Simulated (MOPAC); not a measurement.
**Frequency calculation of ZrCl4**

ZrCl4, SMILES [Cl][Zr]([Cl])([Cl])[Cl], computed with PM7, closed shell, dispersion built in (MOPAC 23.2.5).

The geometry was optimised with PM7.

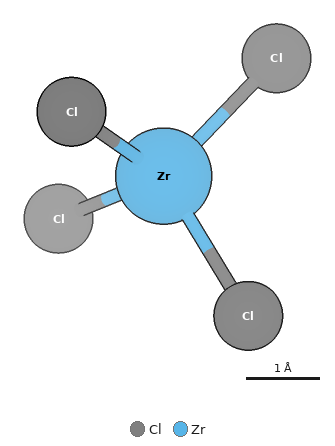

Figure 1. The structure (ball-and-stick view, seen at a tilt). Sticks mark near contacts. Bond lengths as drawn: Cl–Zr 2.38 Å.

### Results in brief

```tsv
quantity	value
outcome	converged
heat of formation	−195.86 kcal/mol
basis functions	45
zero-point energy	0.004190 hartree
wavenumbers, lowest and highest	74 and 380 cm⁻¹
hardware	1 thread of Intel Xeon (Granite Rapids), 192 GiB of memory available, shared host
peak memory	0.071 GiB
```

### Notes

MOPAC's energies along a path are heats of formation.

### Input (run.mop)
```
PM7 FORCE THERMO(200,600,200) AUX(PRECISION=6) THREADS=1
Cl4Zr

Cl    -0.114750 +1    -0.232941 +1     2.368031 +1
Zr    -0.004941 +1     0.006913 +1     0.006474 +1
Cl     1.576753 +1    -1.533383 +1    -0.872381 +1
Cl    -2.143377 +1    -0.428915 +1    -0.933313 +1
Cl     0.659293 +1     2.222717 +1    -0.537089 +1
```

Command:
```bash
mopac run.mop
```

### Log
```
MOPAC v23.2.5
PM7 CALCULATION RESULTS

 *  PM7        - The PM7 Hamiltonian to be used
 *  FORCE      - FORCE CALCULATION SPECIFIED
 *  THREADS=1  - MULTI-THREADING NOT USED
 *  AUX        - OUTPUT AUXILIARY INFORMATION
 *  THERMO     - THERMODYNAMIC QUANTITIES TO BE CALCULATED
PM7 FORCE THERMO(200,600,200) AUX(PRECISION=6) THREADS=1
 Cl4Zr

   ATOM   CHEMICAL          X               Y               Z
  NUMBER   SYMBOL      (ANGSTROMS)     (ANGSTROMS)     (ANGSTROMS)

     1      Cl         -0.11475000  *  -0.23294100  *   2.36803100  *
     2      Zr         -0.00494100  *   0.00691300  *   0.00647400  *
     3      Cl          1.57675300  *  -1.53338300  *  -0.87238100  *
     4      Cl         -2.14337700  *  -0.42891500  *  -0.93331300  *
     5      Cl          0.65929300  *   2.22271700  *  -0.53708900  *

          CARTESIAN COORDINATES

    NO.       ATOM           X           Y           Z

     1        Cl         -0.1148     -0.2329      2.3680
     2        Zr         -0.0049      0.0069      0.0065
     3        Cl          1.5768     -1.5334     -0.8724
     4        Cl         -2.1434     -0.4289     -0.9333
     5        Cl          0.6593      2.2227     -0.5371

           Empirical Formula: Cl4 Zr  =     5 atoms

      MOLECULAR POINT GROUP   :   Td

      RHF CALCULATION, NO. OF DOUBLY OCCUPIED LEVELS = 16

          HEAT OF FORMATION =    -195.856742 KCALS/MOLE

          CARTESIAN COORDINATE DERIVATIVES

   NUMBER  ATOM         X            Y            Z

     1      Cl     -0.003966     0.012966     0.017074
     2      Zr     -0.000538     0.004105    -0.014165
     3      Cl     -0.011692     0.011361    -0.002576
     4      Cl     -0.002947    -0.015606    -0.017462
     5      Cl      0.019140    -0.012829     0.017125

 DIPOLE           X         Y         Z       TOTAL
 POINT-CHG.    -0.001     0.002    -0.003     0.004
 HYBRID        -0.000     0.000    -0.000     0.001
 SUM           -0.001     0.003    -0.004     0.005

          GRADIENT NORM =   0.04845

          MOLECULAR WEIGHT =  233.03

          ROTATIONAL CONSTANTS IN CM(-1)

          A =    0.03159969   B =    0.03157952   C =    0.03155843

           PRINCIPAL MOMENTS OF INERTIA IN UNITS OF 10**(-40)*GRAM-CM**2

          A =      885.8554   B =      886.4210   C =      887.0134

          ORIENTATION OF MOLECULE IN FORCE CALCULATION

    NO.       ATOM         X         Y         Z

     1         Cl      -2.3763    0.0002   -0.0003
     2         Zr      -0.0001    0.0002   -0.0003
     3         Cl       0.7910    2.2410   -0.0003
     4         Cl       0.7911   -1.1204    1.9399
     5         Cl       0.7945   -1.1214   -1.9386

    FIRST DERIVATIVES WILL BE USED IN THE CALCULATION OF SECOND DERIVATIVES

          ESTIMATED TIME TO COMPLETE CALCULATION =        0.47 SECONDS

    FOR POINT-GROUP Td   THERE ARE  24 UNIQUE SYMMETRY FUNCTIONS.

 STEP:   1 TIME =     0.01 SECS, INTEGRAL =      0.01 TIME LEFT: 172799.98
 STEP:   2 TIME =     0.02 SECS, INTEGRAL =      0.02 TIME LEFT: 172799.96
 STEP:   3 TIME =     0.01 SECS, INTEGRAL =      0.03 TIME LEFT: 172799.95
 STEP:   4 TIME =     0.02 SECS, INTEGRAL =      0.05 TIME LEFT: 172799.94
 STEP:   5 TIME =     0.01 SECS, INTEGRAL =      0.05 TIME LEFT: 172799.93
 STEP:   6 TIME =     0.01 SECS, INTEGRAL =      0.06 TIME LEFT: 172799.92
 STEP:   7                       INTEGRAL =      0.06 TIME LEFT: 172799.92
 STEP:   8                       INTEGRAL =      0.06 TIME LEFT: 172799.92
 STEP:   9                       INTEGRAL =      0.06 TIME LEFT: 172799.92
 STEP:  10                       INTEGRAL =      0.06 TIME LEFT: 172799.92
 STEP:  11                       INTEGRAL =      0.06 TIME LEFT: 172799.92
 STEP:  12                       INTEGRAL =      0.06 TIME LEFT: 172799.92
 STEP:  13                       INTEGRAL =      0.06 TIME LEFT: 172799.92
 STEP:  14                       INTEGRAL =      0.06 TIME LEFT: 172799.92
 STEP:  15                       INTEGRAL =      0.06 TIME LEFT: 172799.92

(To convert to Hartree/Bohr^2, multiply by (10^(-21) x N x a0^2)/(4.184 x 627.51) =  0.0642)

           FORCE MATRIX IN MILLIDYNES/ANGSTROM

                 Cl  1      Zr  2      Cl  3      Cl  4      Cl  5
 ------------------------------------------------------------------
    Cl    1   1.970900
    Zr    2   1.997385   5.160164
    Cl    3   0.099740   1.997195   1.970900
    Cl    4   0.099788   1.997928   0.099788   1.970900
    Cl    5   0.099729   1.997380   0.099729   0.099729   1.970900

          HEAT OF FORMATION =    -195.856742 KCALS/MOLE

          ZERO POINT ENERGY       2.629 KCAL/MOL

           NORMAL COORDINATE ANALYSIS (Total motion = 1 Angstrom)

   Root No.       1         2         3         4         5         6         7         8

                 1 T2      1 T2      1 T2      1 E       1 E       1 A1      2 T2      2 T2

                  73.7      73.7      73.7      77.3      77.3     324.5     379.6     379.6

           1    0.1570   -0.0814    0.0044    0.0000   -0.0003    0.2500   -0.2365    0.2661
           2    0.0564    0.1188    0.1888    0.1923    0.1598    0.0000   -0.0009    0.0030
           3   -0.0901   -0.1656    0.1316   -0.1597    0.1922    0.0001   -0.0114   -0.0090
           4    0.1302   -0.0676    0.0040    0.0000   -0.0000   -0.0000    0.1322   -0.1490
           5   -0.0359   -0.0758   -0.1205    0.0000    0.0000   -0.0000    0.0108   -0.0411
           6    0.0577    0.1056   -0.0840   -0.0000   -0.0000    0.0000    0.1574    0.1280
           7   -0.1955    0.0194   -0.1098   -0.1815   -0.1504   -0.0833   -0.0403    0.0610
           8    0.0810   -0.1271   -0.1046    0.0641    0.0530   -0.2357   -0.0883    0.1460
           9   -0.0903   -0.1653    0.1317    0.1595   -0.1925    0.0000   -0.0113   -0.0092
          10   -0.1050    0.1978   -0.0160    0.2212   -0.0816   -0.0832   -0.1051   -0.0319
          11   -0.0839   -0.0110    0.2027   -0.0361   -0.2177    0.1178    0.1346    0.0630
          12    0.1528    0.0597    0.1076   -0.1109   -0.0921   -0.2042   -0.2461   -0.1133
          13   -0.1916    0.0383    0.1112   -0.0398    0.2323   -0.0835    0.0417    0.0881
          14    0.0388    0.2143    0.0231   -0.2203    0.0049    0.1179   -0.0732   -0.1062
          15   -0.1208   -0.0005   -0.1549    0.1111    0.0924    0.2040   -0.1361   -0.1978

   Root No.       9

                 2 T2

                 379.6

           1    0.0712
           2   -0.0146
           3   -0.0013
           4   -0.0400
           5    0.2055
           6    0.0195
           7   -0.1002
           8   -0.3066
           9   -0.0012
          10    0.0566
          11   -0.0906
          12    0.1305
          13    0.0752
          14   -0.1168
          15   -0.1780

           MASS-WEIGHTED COORDINATE ANALYSIS (NORMAL COORDINATES)

   Root No.       1         2         3         4         5         6         7         8

                 1 T2      1 T2      1 T2      1 E       1 E       1 A1      2 T2      2 T2

                  73.7      73.7      73.7      77.3      77.3     324.5     379.6     379.6

           1    0.3211   -0.1675    0.0104    0.0000   -0.0005    0.5000   -0.4396    0.5066
           2    0.1138    0.2430    0.3875    0.3847    0.3196    0.0001   -0.0017    0.0058
           3   -0.1864   -0.3399    0.2679   -0.3194    0.3845    0.0003   -0.0211   -0.0172
           4    0.4272   -0.2233    0.0150    0.0000   -0.0000   -0.0000    0.3942   -0.4549
           5   -0.1161   -0.2488   -0.3966    0.0000    0.0000   -0.0000    0.0323   -0.1256
           6    0.1914    0.3477   -0.2741   -0.0000   -0.0000    0.0000    0.4685    0.3914
           7   -0.3989    0.0407   -0.2268   -0.3630   -0.3008   -0.1666   -0.0749    0.1162
           8    0.1666   -0.2608   -0.2136    0.1283    0.1059   -0.4714   -0.1642    0.2779
           9   -0.1867   -0.3393    0.2682    0.3189   -0.3851    0.0000   -0.0211   -0.0176
          10   -0.2142    0.4063   -0.0333    0.4424   -0.1632   -0.1665   -0.1951   -0.0609
          11   -0.1740   -0.0229    0.4139   -0.0723   -0.4353    0.2356    0.2499    0.1201
          12    0.3118    0.1217    0.2220   -0.2219   -0.1841   -0.4084   -0.4568   -0.2161
          13   -0.3933    0.0788    0.2256   -0.0795    0.4646   -0.1669    0.0774    0.1679
          14    0.0799    0.4396    0.0484   -0.4407    0.0098    0.2358   -0.1358   -0.2025
          15   -0.2456   -0.0002   -0.3184    0.2223    0.1847    0.4081   -0.2526   -0.3769

   Root No.       9

                 2 T2

                 379.6

           1    0.1294
           2   -0.0266
           3   -0.0024
           4   -0.1165
           5    0.5993
           6    0.0568
           7   -0.1821
           8   -0.5575
           9   -0.0022
          10    0.1029
          11   -0.1647
          12    0.2373
          13    0.1368
          14   -0.2124
          15   -0.3237

          DESCRIPTION OF VIBRATIONS

 VIBRATION          3    1T2         ATOM PAIR     ENERGY CONTRIBUTION    RADIAL
 FREQUENCY            73.75         Cl1 -- Zr2         +32.6% (167.0%)      0.0%
 TRANSITION DIPOLE   2.0943         Zr2 -- Cl4         +32.5% (166.8%)      0.0%
 TRAVEL (Ang.)       0.2981         Zr2 -- Cl3         +19.2% (128.2%)      2.2%
 REDUCED MASS       10.2875         Zr2 -- Cl5         +15.6% (115.5%)      4.4%
 EFFECTIVE MASS     76.0858
 FORCE CONSTANT      0.0330

 VIBRATION          5    1E          ATOM PAIR     ENERGY CONTRIBUTION    RADIAL
 FREQUENCY            77.28         Zr2 -- Cl4         +25.0% ( 34.3%)      0.0%
 TRANSITION DIPOLE   0.0000         Zr2 -- Cl5         +25.0% ( 34.3%)      0.0%
 TRAVEL (Ang.)       0.3138         Zr2 -- Cl3         +25.0% ( 34.3%)      0.0%
 REDUCED MASS        8.8633         Cl1 -- Zr2         +25.0% ( 34.3%)      0.0%
 EFFECTIVE MASS     35.4530
 FORCE CONSTANT      0.0312

 VIBRATION          6    1A1         ATOM PAIR     ENERGY CONTRIBUTION    RADIAL
 FREQUENCY           324.53         Zr2 -- Cl4         +25.0% ( 47.3%)    100.0%
 TRANSITION DIPOLE   0.0000         Cl1 -- Zr2         +25.0% ( 47.3%)    100.0%
 TRAVEL (Ang.)       0.1531         Zr2 -- Cl3         +25.0% ( 47.3%)    100.0%
 REDUCED MASS        8.8633         Zr2 -- Cl5         +25.0% ( 47.3%)    100.0%
 EFFECTIVE MASS     35.4530
 FORCE CONSTANT      0.5500

 VIBRATION          9    2T2         ATOM PAIR     ENERGY CONTRIBUTION    RADIAL
 FREQUENCY           379.58         Zr2 -- Cl3         +43.1% ( 79.0%)     92.0%
 TRANSITION DIPOLE   7.0518         Zr2 -- Cl5         +26.2% ( 61.6%)     69.8%
 TRAVEL (Ang.)       0.0982         Zr2 -- Cl4         +19.0% ( 52.5%)     50.8%
 REDUCED MASS       18.4179         Cl1 -- Zr2         +11.7% ( 41.1%)     13.3%
 EFFECTIVE MASS     53.4246
 FORCE CONSTANT      1.5635

      SYMMETRY NUMBER FOR POINT-GROUP Td  = 12

          SYSTEM IS A GROUND STATE

 Cl4Zr

          MOLECULE IS NOT LINEAR

          THERE ARE  9 GENUINE VIBRATIONS IN THIS SYSTEM
          THIS THERMODYNAMICS CALCULATION IS LIMITED TO
          MOLECULES WHICH HAVE NO INTERNAL ROTATIONS

                    CALCULATED THERMODYNAMIC PROPERTIES
                                          *
   TEMP. (K)   PARTITION FUNCTION   H.O.F.    ENTHALPY  HEAT CAPACITY ENTROPY
                                   KCAL/MOL   CAL/MOLE    CAL/K/MOL  CAL/K/MOL

 298.00  VIB.     0.8177D+03                  3320.9450    15.9936    24.4713
         ROT.     0.7846D+05                   888.2803     2.9808    25.3772
         INT.     0.6415D+08                  4209.2253    18.9744    49.8485
         TRA.     0.3439D+28                  1480.4672     4.9680    42.2376
         TOT.                     -195.857    5689.6924    23.9424    92.0861

 200.00  VIB.     0.1068D+03                  1824.6585    14.2986    18.4051
         ROT.     0.4314D+05                   596.1613     2.9808    24.1885
         INT.     0.4606D+07                  2420.8198    17.2794    42.5936
         TRA.     0.1891D+28                   993.6021     4.9680    40.2564
         TOT.                     -198.132    3414.4219    22.2475    82.8500

 400.00  VIB.     0.4718D+04                  4996.7172    16.7677    29.3020
         ROT.     0.1220D+06                  1192.3226     2.9808    26.2546
         INT.     0.5757D+09                  6189.0398    19.7485    55.5567
         TRA.     0.5348D+28                  1987.2043     4.9680    43.7000
         TOT.                     -193.370    8176.2440    24.7165    99.2567

 600.00  VIB.     0.7111D+05                  8421.1272    17.3655    36.2364
         ROT.     0.2241D+06                  1788.4838     2.9808    27.4633
         INT.     0.1594D+11                 10209.6111    20.3464    63.6996
         TRA.     0.9825D+28                  2980.8064     4.9680    45.7144
         TOT.                     -188.356   13190.4175    25.3144   109.4140

   *: NOTE: HEATS OF FORMATION ARE RELATIVE TO THE
            ELEMENTS IN THEIR STANDARD STATE AT 298K
              (=  Standard Enthalpy of Formation).

            Hvib:  Zero-point energy is not included.
                   frequencies of less than zero cm-1 are not included.
            Hrot = (3/2)RT
            Htra = (3/2)RT + pV = (5/2)RT

            Heat capacity is Cp, not Cv

           FORCE CONSTANT IN CARTESIAN COORDINATES (Millidynes/A)

    ATOM   CHEMICAL       X               Y               Z
   NUMBER   SYMBOL  FORCE CONSTANT  FORCE CONSTANT  FORCE CONSTANT

      1      Cl        1.969136        0.058645        0.058645
      2      Zr        2.979049        2.979049        2.979049
      3      Cl        0.270164        1.757618        0.058645
      4      Cl        0.270409        0.481563        1.334453
      5      Cl        0.272192        0.484076        1.330158

 *                    *
 * JOB ENDED NORMALLY *
 *                    *

 TOTAL JOB TIME:             0.09 SECONDS

 == MOPAC DONE ==
```
